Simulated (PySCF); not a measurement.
Excited-state calculation of C$_{6}$H$_{6}$O$_{4}$Ru

The run: excited-state calculation of C$_{6}$H$_{6}$O$_{4}$Ru (trans-RuMe2(CO)4). Method and program: TDDFT CAM-B3LYP/def2-SVPD, vertical, gas phase, core orbitals frozen in the response (PySCF 2.14.0).

The geometry comes from this level: PBE0-D3(BJ)/def2-SVP.

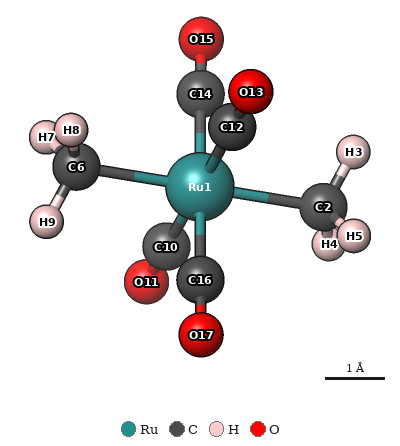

**Figure 1.** The structure (ball-and-stick view, seen at a tilt; atoms are numbered from 1 in the order of the input). Sticks mark near contacts.

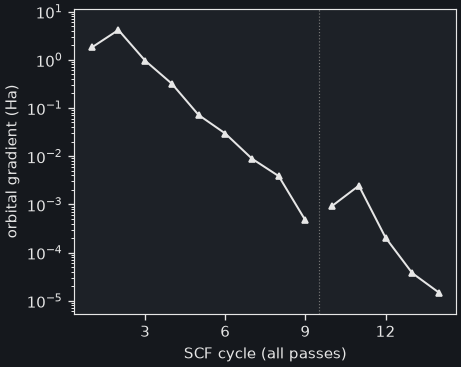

**Figure 2.** Convergence of the self-consistent field: orbital gradient against the SCF cycle. The dotted line marks the change from a coarse to the final integration grid. The first 9 cycles use a coarse grid, the final grid takes over at cycle 10, and the field converges after 14 cycles in all.

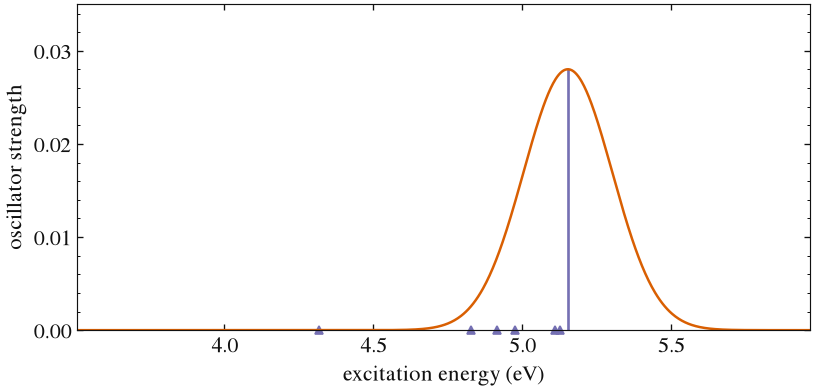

**Figure 3.** Computed excitations as sticks (degenerate states added up, dark ones marked on the axis), with a Gaussian envelope of 0.35 eV full width at half maximum, scaled to the tallest. Of the 10 states the lowest lies at 4.32 eV (f = 0.000); the strongest line is at 5.15 eV, or 241 nm (f = 0.028, summed over 2 states that lie within 0.004 eV).

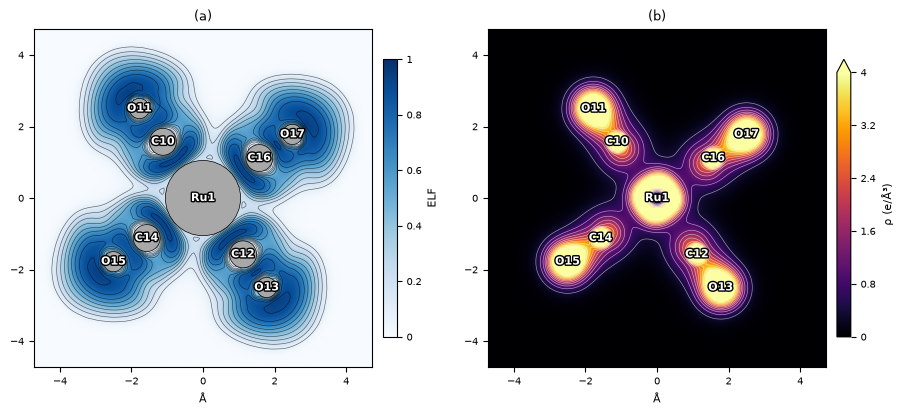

**Figure 4.** (a) electron localisation function; (b) electron density on the plane of atoms C10, Ru1 and C14. Grey discs, where drawn, cover atomic cores.

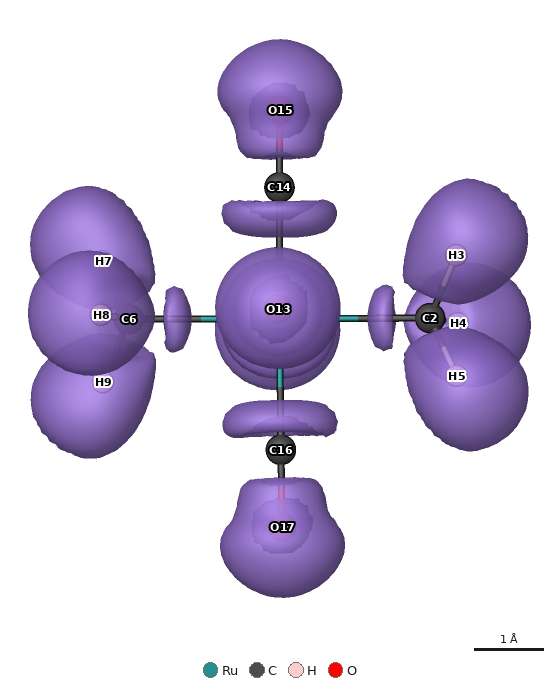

**Figure 5.** Isosurface of the ELF at 0.75 (purple), seen face on. Core shells and regions of very low density are left out. Along the contacts the grid gives the following. C–O (1.14 Å): the ELF peaks at about 0.85 between the atoms (a multiple bond by its length, whose ELF region spreads away from the axis). C–Ru (1.93 Å): the ELF peaks at about 0.90 in the valence shell of C, 0.6 Å from its nucleus, and is about 0.20 at the midpoint.

These pictures come from the run below.

The input:
```
{"job": {"kind": "uv", "xc": "CAM-B3LYP", "basis": "def2-SVPD", "ip": false, "nstates": 10}, "charge": 0, "multiplicity": 1}
Ru    -0.001280     0.001024     0.003666
C     -0.038107    -0.008158     2.218712
H     -0.526285     0.897053     2.605615
H      0.980091    -0.047856     2.628964
H     -0.592217    -0.878505     2.596849
C      0.033109     0.007534    -2.211421
H      0.578844     0.882520    -2.590968
H     -0.985341     0.038090    -2.622187
H      0.528413    -0.894501    -2.596605
C      1.929417    -0.016016    -0.007789
O      3.067821    -0.027070    -0.018945
C     -1.932013     0.017210    -0.006962
O     -3.070286     0.025318    -0.019611
C      0.016621     1.931573     0.017200
O      0.026471     3.069767     0.029961
C     -0.017702    -1.930129     0.011645
O     -0.026089    -3.068453     0.022136
```

The first line tells a small driver script what to run in PySCF; the rest is the geometry in Å.

Launched with:
```bash
OMP_NUM_THREADS=1 python <driver script> task.json out
```

Log:
```
coarse grid: 74720 points
cycle   1  E = -626.7004293841  dE = -7.988e+00  |g| = 1.794e+00  |ddm| = 1.090e+01
cycle   2  E = -622.7455700179  dE =  3.955e+00  |g| = 4.140e+00  |ddm| = 1.068e+01
cycle   3  E = -627.2732201468  dE = -4.528e+00  |g| = 9.569e-01  |ddm| = 9.288e+00
cycle   4  E = -627.4255794927  dE = -1.524e-01  |g| = 3.181e-01  |ddm| = 9.328e-01
cycle   5  E = -627.4432853629  dE = -1.771e-02  |g| = 7.148e-02  |ddm| = 6.205e-01
cycle   6  E = -627.4443719369  dE = -1.087e-03  |g| = 2.946e-02  |ddm| = 1.335e-01
cycle   7  E = -627.4445441311  dE = -1.722e-04  |g| = 8.843e-03  |ddm| = 6.199e-02
cycle   8  E = -627.4445588375  dE = -1.471e-05  |g| = 3.849e-03  |ddm| = 1.560e-02
cycle   9  E = -627.4445621058  dE = -3.268e-06  |g| = 4.643e-04  |ddm| = 6.332e-03
final grid: 158536 points
cycle  10  E = -627.4445268874  dE = -2.419e-08  |g| = 9.270e-04  |ddm| = 1.523e-02
cycle  11  E = -627.4445259111  dE =  9.763e-07  |g| = 2.442e-03  |ddm| = 5.767e-03
cycle  12  E = -627.4445270554  dE = -1.144e-06  |g| = 2.033e-04  |ddm| = 3.786e-03
cycle  13  E = -627.4445270631  dE = -7.666e-09  |g| = 3.739e-05  |ddm| = 2.422e-04
cycle  14  E = -627.4445270637  dE = -6.107e-10  |g| = 1.471e-05  |ddm| = 1.980e-04
converged SCF energy = -627.4445270637

Static polarisability (au): isotropic 123.006, principal 118.307 125.311 125.401

Singlet excitations
state   eV       nm        f      main configurations
  1   4.3167    287.2   0.00000   H->L+1 0.92
  2   4.3185    287.1   0.00000   H->L+2 0.95
  3   4.8250    257.0   0.00000   H-1->L+1 0.58, H-1->L+2 0.19, H-2->L+2 0.10
  4   4.8284    256.8   0.00000   H-2->L+2 0.56, H-2->L+1 0.22, H->L+5 0.11
  5   4.9152    252.2   0.00000   H->L 0.94
  6   4.9749    249.2   0.00002   H->L+3 0.98
  7   5.1107    242.6   0.00011   H-1->L+2 0.40, H-2->L+1 0.36, H-1->L+1 0.12
  8   5.1270    241.8   0.00009   H-2->L+1 0.33, H-1->L+2 0.32, H-2->L+2 0.15
  9   5.1516    240.7   0.01400   H-1->L 0.88
 10   5.1552    240.5   0.01402   H-2->L 0.86

Triplet excitations (Tamm-Dancoff, eV): 3.7296 4.2558 4.2576 4.5412
```

Key numbers:

- outcome: converged
- total energy: −627.444527 hartree
- HOMO: −8.02 eV
- LUMO: −0.52 eV
- dipole moment: 0.00 D
- mean polarisability: 123.01 a.u.
- lowest singlet excitation: 4.32 eV
- hardware: 1 CPU thread, shared host
- wall time: 3.7 min
- peak memory: 1.8 GiB

Notes:

Spin–orbit coupling is left out, which matters for the heavy atoms.

Hardware: one thread of Arm Neoverse V2. The machine was shared with other jobs.
